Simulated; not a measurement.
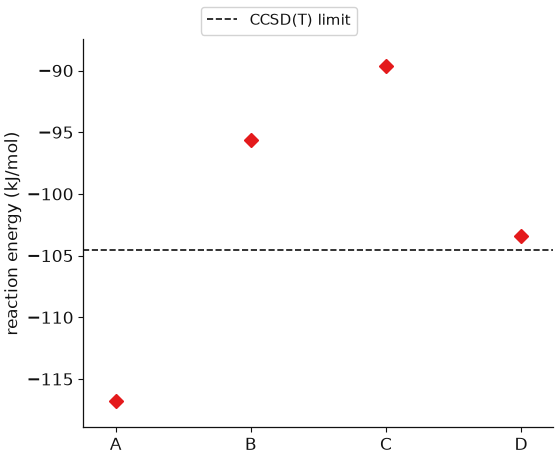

Electronic reaction energy of CH₅OPS (OCSP) + H₂ ([H][H]) → CH₅PS (CSP) + H₂O (O) (SMILES in brackets) at several levels (functionals in def2-TZVPP unless a basis is named), isolated molecules at PBE0-D4 triple-zeta geometries, minima by their frequencies, no zero-point or thermal terms. The line is frozen-core CCSD(T) at the basis limit (MP2 extrapolated from triple and quadruple zeta, plus CCSD(T) less MP2 in a smaller set).

Question: The letters stand for B3LYP-D4, BHLYP-D4, HF/def2-QZVPP and PBE-D4. Which is which?

Answer: A: HF/def2-QZVPP (−116.8 kJ/mol); B: B3LYP-D4 (−95.6 kJ/mol); C: PBE-D4 (−89.6 kJ/mol); D: BHLYP-D4 (−103.4 kJ/mol).

Caveats: one conformer of each flexible molecule.
